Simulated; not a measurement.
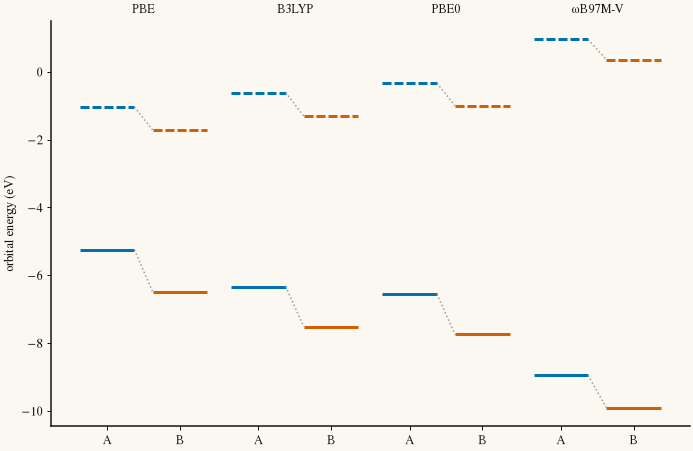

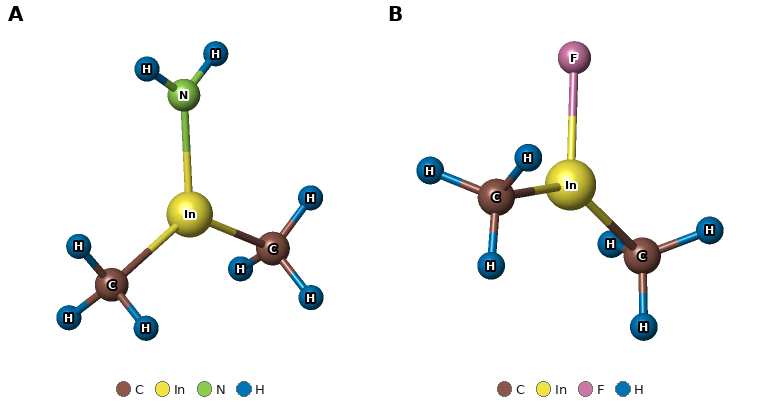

One change: A, C₂H₈InN (SMILES [CH3][In]([CH3])[NH2]), becomes B, C₂H₆FIn (SMILES [CH3][In]([CH3])[F]). NH₂ on In is replaced by F. HOMO (solid) and LUMO (dashed) computed in def2-TZVPP at PBE0-D4/def2-TZVP geometries, both minima by their frequencies, gas phase. Empty levels above zero depend strongly on the basis.

Q: What does the change do to HOMO and LUMO?

A: PBE: the HOMO falls by 1.24 eV, the LUMO falls by 0.68 eV, and the separation goes from 4.21 to 4.77 eV. B3LYP: the HOMO falls by 1.19 eV, the LUMO falls by 0.70 eV, and the separation goes from 5.72 to 6.21 eV. PBE0: the HOMO falls by 1.19 eV, the LUMO falls by 0.67 eV, and the separation goes from 6.22 to 6.75 eV. ωB97M-V: the HOMO falls by 0.95 eV, the LUMO falls by 0.59 eV, and the separation goes from 9.90 to 10.26 eV.

Q: Do the functionals agree on the effect?

A: They agree on the direction for both levels; the HOMO shift lies between −1.24 and −0.95 eV and the LUMO shift between −0.70 and −0.59 eV, while the separations themselves differ by up to 5.7 eV between functionals.

Caveats: core potentials past krypton; spin-orbit coupling is left out, and with In it can shift these values.
